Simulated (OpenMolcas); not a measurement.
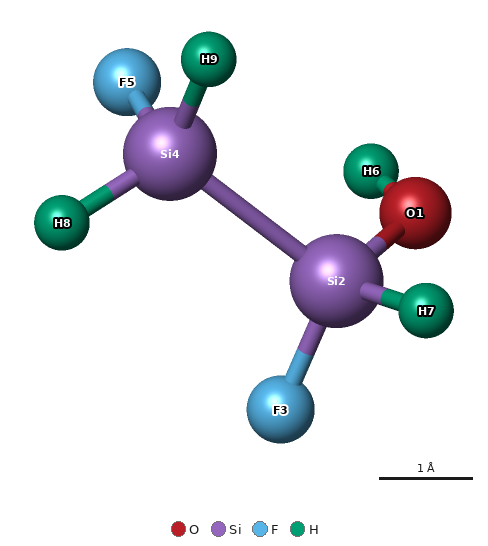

The structure as given in the input (ball-and-stick view, seen at a tilt; atoms are numbered from 1 in the order of the input).

# Run report: Si₂H₄OF₂, excited-state calculation (part 1 of 3)

System: Si₂H₄OF₂.
Method: CASPT2/ANO-R1, sfX2C (OpenMolcas 26.06).

Some settings of this run were made unusual or wrong on purpose. The geometry comes from this level: PBE0-D4/def2-TZVP.

The program's output
```
--- Start Module: gateway ---

                                              &GATEWAY

                       available to each process: 1.9 GB of memory, 1 thread

++    Symmetry information:
      ---------------------

                    Character Table for C1

                             E
                    a        1  x, y, xy, Rz, z, xz, Ry, yz, Rx, I
--

++    Basis set information:
      ----------------------

      Basis set label: O.ANO-R...3S2P1D.

      Electronic valence basis set:
      ------------------
      Associated Effective Charge   8.000000 au
      Associated Actual Charge      8.000000 au
      Nuclear Model: Finite nucleus - Gaussian distribution
        Gaussian exponent, Xi/bohr**(-2):  5.86314E+08

      Shell  nPrim  nBasis  Cartesian Spherical Contaminant
         s      13       3        X
         p       8       2        X
         d       4       1                 X

      Basis set label: SI.ANO-R...4S3P1D.

      Electronic valence basis set:
      ------------------
      Associated Effective Charge  14.000000 au
      Associated Actual Charge     14.000000 au
      Nuclear Model: Finite nucleus - Gaussian distribution
        Gaussian exponent, Xi/bohr**(-2):  4.34677E+08

      Shell  nPrim  nBasis  Cartesian Spherical Contaminant
         s      16       4        X
         p      11       3        X
         d       7       1                 X

      Basis set label: F.ANO-R...3S2P1D.

      Electronic valence basis set:
      ------------------
      Associated Effective Charge   9.000000 au
      Associated Actual Charge      9.000000 au
      Nuclear Model: Finite nucleus - Gaussian distribution
        Gaussian exponent, Xi/bohr**(-2):  5.35469E+08

      Shell  nPrim  nBasis  Cartesian Spherical Contaminant
         s      13       3        X
         p       8       2        X
         d       4       1                 X

      Basis set label: SI.ANO-R...4S3P1D.

      Electronic valence basis set:
      ------------------
      Associated Effective Charge  14.000000 au
      Associated Actual Charge     14.000000 au
      Nuclear Model: Finite nucleus - Gaussian distribution
        Gaussian exponent, Xi/bohr**(-2):  4.34677E+08

      Shell  nPrim  nBasis  Cartesian Spherical Contaminant
         s      16       4        X
         p      11       3        X
         d       7       1                 X

      Basis set label: F.ANO-R...3S2P1D.

      Electronic valence basis set:
      ------------------
      Associated Effective Charge   9.000000 au
      Associated Actual Charge      9.000000 au
      Nuclear Model: Finite nucleus - Gaussian distribution
        Gaussian exponent, Xi/bohr**(-2):  5.35469E+08

      Shell  nPrim  nBasis  Cartesian Spherical Contaminant
         s      13       3        X
         p       8       2        X
         d       4       1                 X

      Basis set label: H.ANO-R...2S1P.

      Electronic valence basis set:
      ------------------
      Associated Effective Charge   1.000000 au
      Associated Actual Charge      1.000000 au
      Nuclear Model: Finite nucleus - Gaussian distribution
        Gaussian exponent, Xi/bohr**(-2):  2.12482E+09

      Shell  nPrim  nBasis  Cartesian Spherical Contaminant
         s       7       2        X
         p       4       1        X
--

++    Molecular structure info:
      -------------------------

                    ************************************************
                    **** Cartesian Coordinates / bohr, angstrom ****
                    ************************************************

     Center  Label                x              y              z                     x              y              z
        1      O1               1.595496       3.338579      -0.916517              0.844300       1.766700      -0.485000
        2      SI2              1.831901       0.260404      -0.856235              0.969400       0.137800      -0.453100
        3      F3               1.864593      -0.868707      -3.663234              0.986700      -0.459700      -1.938500
        4      SI4             -1.689415      -1.459624       1.262904             -0.894000      -0.772400       0.668300
        5      F5              -4.032487       0.382859       0.630791             -2.133900       0.202600       0.333800
        6      H6              -0.026834       4.072171      -1.256857             -0.014200       2.154900      -0.665100
        7      H7               4.317268      -0.309726       0.290640              2.284600      -0.163900       0.153800
        8      H8              -2.367827      -4.051384       0.428212             -1.253000      -2.143900       0.226600
        9      H9              -1.325643      -1.451877       4.048360             -0.701500      -0.768300       2.142300

                    ***************************************
                    *    InterNuclear Distances / bohr    *
                    ***************************************

               1 O1            2 SI2           3 F3            4 SI4           5 F5            6 H6
    1 O1       0.000000
    2 SI2      3.087828        0.000000
    3 F3       5.031712        3.025757        0.000000
    4 SI4      6.209934        4.455212        6.103031        0.000000
    5 F5       6.542525        6.051221        7.401392        3.047014        0.000000
    6 H6       1.812717        4.259690        5.812093        6.301915        5.763635        0.000000
    7 H7       4.709077        2.795966        4.686277        6.192561        8.385331        6.361367
    8 H8       8.492807        6.154594        6.691991        2.806095        4.740742        8.620432
    9 H9       7.492098        6.079230        8.365786        2.809120        4.730015        7.768355

               7 H7            8 H8            9 H9
    7 H7       0.000000
    8 H8       7.662208        0.000000
    9 H9       6.875130        4.577014        0.000000

                    *******************************************
                    *    InterNuclear Distances / angstrom    *
                    *******************************************

               1 O1            2 SI2           3 F3            4 SI4           5 F5            6 H6
    1 O1       0.000000
    2 SI2      1.634008        0.000000
    3 F3       2.662667        1.601162        0.000000
    4 SI4      3.286155        2.357597        3.229585        0.000000
    5 F5       3.462155        3.202168        3.916648        1.612410        0.000000
    6 H6       0.959248        2.254131        3.075627        3.334830        3.049984        0.000000
    7 H7       2.491936        1.479561        2.479871        3.276962        4.437326        3.366291
    8 H8       4.494200        3.256871        3.541249        1.484922        2.508693        4.561736
    9 H9       3.964647        3.216990        4.426983        1.486522        2.503016        4.110836

               7 H7            8 H8            9 H9
    7 H7       0.000000
    8 H8       4.054666        0.000000
    9 H9       3.638162        2.422052        0.000000

                    **************************************
                    *    Valence Bond Angles / degree    *
                    **************************************
                          Atom centers                 Phi
                      8 H8       4 SI4      9 H9       109.20
--

            Nuclear Potential Energy            307.69136290 au

--- Stop Module: gateway /rc=_RC_ALL_IS_WELL_ ---
--- Module gateway spent 1 second ---

--- Start Module: seward ---

                                              &SEWARD

                       available to each process: 1.9 GB of memory, 1 thread

               SEWARD will generate:
                  Multipole Moment integrals up to order  2
                  Kinetic Energy integrals
                  Nuclear Attraction integrals (finite nuclei - Gaussian type)
                  One-Electron Hamiltonian integrals
                  Velocity integrals
                  Relativistic X2C integrals
                  Orbital angular momentum around ( -0.0972   0.0778  -0.5032 )
                  Velocity quadrupole around ( -0.0972   0.0778  -0.5032 )
                  Atomic mean-field integrals
                  RI decomposed two-electron repulsion integrals stored Cholesky style
                   - acCD auxiliary basis
                   - CD Threshold:   1.00E-04

                   Integrals are discarded if absolute value <: 1.00E-14
                   Integral cutoff threshold is set to       <: 1.00E-16

            Nuclear Potential Energy            307.69136290 au

      Basis set specifications :
      Symmetry species         a
      Basis functions           98

--- Stop Module: seward /rc=_RC_ALL_IS_WELL_ ---
--- Module seward spent 5 seconds ---

--- Start Module: rasscf ---

                                              &RASSCF

                       available to each process: 1.9 GB of memory, 1 thread

      Header of the ONEINT file:
      --------------------------

      OrdInt status: non-squared

      Cartesian coordinates in angstrom:
      -----------------------------------------------------
      No.  Label        X            Y            Z
      -----------------------------------------------------
       1   O1         0.84430000   1.76670000  -0.48500000
       2   SI2        0.96940000   0.13780000  -0.45310000
       3   F3         0.98670000  -0.45970000  -1.93850000
       4   SI4       -0.89400000  -0.77240000   0.66830000
       5   F5        -2.13390000   0.20260000   0.33380000
       6   H6        -0.01420000   2.15490000  -0.66510000
       7   H7         2.28460000  -0.16390000   0.15380000
       8   H8        -1.25300000  -2.14390000   0.22660000
       9   H9        -0.70150000  -0.76830000   2.14230000
      -----------------------------------------------------
      Nuclear repulsion energy =  307.69136290

++    Wave function specifications:
      -----------------------------

      Number of closed shell electrons          56
      Number of electrons in active shells       2
      Max number of holes in RAS1 space          0
      Max nr of electrons in RAS3 space          0
      Number of inactive orbitals               28
      Number of active orbitals                  2
      Number of secondary orbitals              68
      Spin quantum number                      0.0
      State symmetry                             1
--

++    Orbital specifications:
      -----------------------

      Symmetry species                           1
                                                 a
      Frozen orbitals                            0
      Inactive orbitals                         28
      Active orbitals                            2
      RAS1 orbitals                              0
      RAS2 orbitals                              2
      RAS3 orbitals                              0
      Secondary orbitals                        68
      Deleted orbitals                           0
      Number of basis functions                 98
--

++    CI expansion specifications:
      ----------------------------

      Number of CSFs                             3
      Number of spin combinations                3
      Number of determinants                     4
      Number of root(s) required                 3
      Root chosen for geometry opt.              3
      CI roots used                              1     2     3
      weights                                0.333 0.333 0.333
      highest root included in the CI            3
      max. size of the explicit Hamiltonian      3
--

++    Optimization specifications:
      ----------------------------

      RASSCF algorithm: LK RI/DF
      Maximum number of macro iterations       200
      Maximum number of SX iterations          100
      Threshold for RASSCF energy            1.000E-08
      Threshold for max MO rotation          1.000E-01
      Threshold for max BLB element          1.000E-04
      Level shift parameter                  5.000E-01
      Make Quasi-Newton update
--

      The MO-coefficients are taken from the file:
      step2.RasOrb
      Title: RASSCF average (pseudo-natural) orbitals

      Total molecular charge    0.00

      ************************************************************************************************************************
      *                                            Wave function control section                                             *
      ************************************************************************************************************************

                                         RASSCF iterations: Energy and convergence statistics
                                         ----------------------------------------------------

          iter iter root      energy       change     param      element    value   shift minimum  type update hh:mm:ss
 Nr of preliminary CI iterations:   1
        1   1    3    0  -855.36741315    0.00E+00   4.67E-06   24  29 1  3.65E-06   0.26   0.00    SX    NO    0:00:00
        2   1    3    0  -855.36741315   -2.72E-10   3.13E-06   24  29 1  2.45E-06   0.26   0.00    SX    NO    0:00:00
        3   1    3    0  -855.36741315   -1.21E-10   2.43E-06   24  29 1  1.90E-06   0.26   0.00    SX    NO    0:00:00
        4   1    2    0  -855.36741316   -5.97E-11  -1.94E-06   24  29 1  1.38E-06   0.26   0.00    SX    NO    0:00:00
      Convergence after  4 iterations
        5   1    2    0  -855.36741316   -3.97E-11  -1.94E-06   30  35 1 -1.10E-06   0.26   0.00    SX    NO    0:00:00
```

Time and hardware: the OpenMolcas run behind this (9 atoms in its input) took 19 s of wall time on one thread of Intel Xeon Platinum 8259CL (Skylake/Cascade Lake). The command was `pymolcas step12.inp > step12.log`. The host was shared, so the time is rough.
